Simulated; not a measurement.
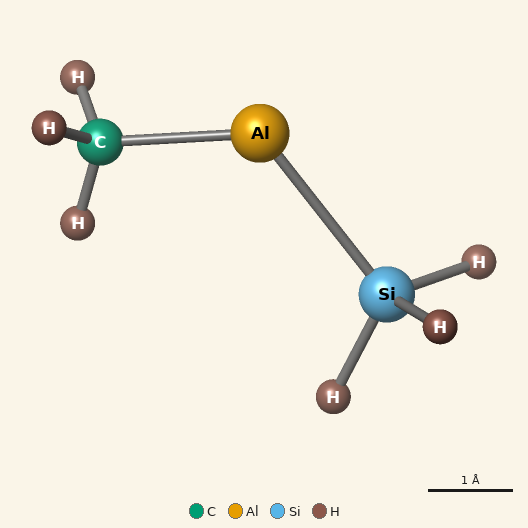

The picture shows the input geometry.

The calculation was set up as follows.

```yaml
crystal:
  periodic: [false, false, false]
  atoms:
    - {symbol: C, position_ang: [-0.873300, 1.319152, -1.164922]}
    - {symbol: Al, position_ang: [0.630214, 0.945270, 0.050011]}
    - {symbol: Si, position_ang: [0.892743, -1.273181, 1.137719]}
    - {symbol: H, position_ang: [-1.524055, 0.450068, -1.295566]}
    - {symbol: H, position_ang: [-0.508084, 1.627486, -2.149866]}
    - {symbol: H, position_ang: [-1.478921, 2.147445, -0.782556]}
    - {symbol: H, position_ang: [2.206783, -1.870282, 0.757559]}
    - {symbol: H, position_ang: [-0.162687, -2.278702, 0.809058]}
    - {symbol: H, position_ang: [0.905806, -1.113455, 2.621563]}
basis:
  gaussian: {orbitals: def2-SVP}
magnetization: {spin_polarized: true, initial_magnetization: 1}
hamiltonian: {xc: {name: BLYP}, dispersion: d4}
md: {timestep: 0.5 fs, n_steps: 30, ensemble: nvt_langevin, temperature: 500, initial_velocities: maxwell_boltzmann, friction: 0.01, seed: 889}
```

It was started with:

```sh
dft run in.yaml --threads 2 --pin off --events-out ev --progress --plain --max-ram 32768MiB --backend cpu
```

What the program printed (its end):

```
mean field -15601.39284872 eV, -573.3406121866 hartree, gradient 1.5e-5 eV, S^2 0.751302; 1 other end points of the search recorded, 0 dependent functions left out
the calculation of the forces begins
reference -15601.39320430 eV, -573.3406252538 hartree; 20, 19 occupied and 60, 61 virtual orbitals, 895 factors
md step    30: t =    15.00 fs  T =   337.5 K  F+E_penalty+E_count = -15601.73123977 eV  E_kin = 0.392633 eV  (30 SCF iters, 3 dispersion substeps)
Total energy: -15601.73159535 eV, -573.3530608955 hartree
Atom 0 at    -0.869436     1.445011    -1.193267 Å, force     0.017067    -0.240186    -1.011395 eV/Å
Atom 1 at     0.617125     0.951430    -0.018257 Å, force     0.569348    -0.364452     0.523385 eV/Å
Atom 2 at     0.896789    -1.328920     1.213263 Å, force    -0.358721     0.841312    -0.892362 eV/Å
Atom 3 at    -1.510709     0.583068    -1.485888 Å, force     0.051439    -0.019178     0.032029 eV/Å
Atom 4 at    -0.388500     1.831193    -2.146760 Å, force    -0.378561    -0.079495     0.514235 eV/Å
Atom 5 at    -1.543229     2.225952    -0.807780 Å, force    -0.036020     0.319221     0.117910 eV/Å
Atom 6 at     1.937273    -2.266619     0.755353 Å, force     0.563105    -0.167020    -0.143223 eV/Å
Atom 7 at    -0.351777    -2.103299     1.130609 Å, force    -0.624505    -0.336825     0.081262 eV/Å
Atom 8 at     1.112498    -0.936916     2.605923 Å, force     0.196847     0.046624     0.778159 eV/Å
Dipole moment:    -0.106125     0.154549    -0.172060 e Å
```

The calculation finished and met its thresholds.

Time and hardware: the run behind this (9 atoms in its input) took 39 s on 2 threads of AMD EPYC 7R13. The host was shared, and the program was a development build.
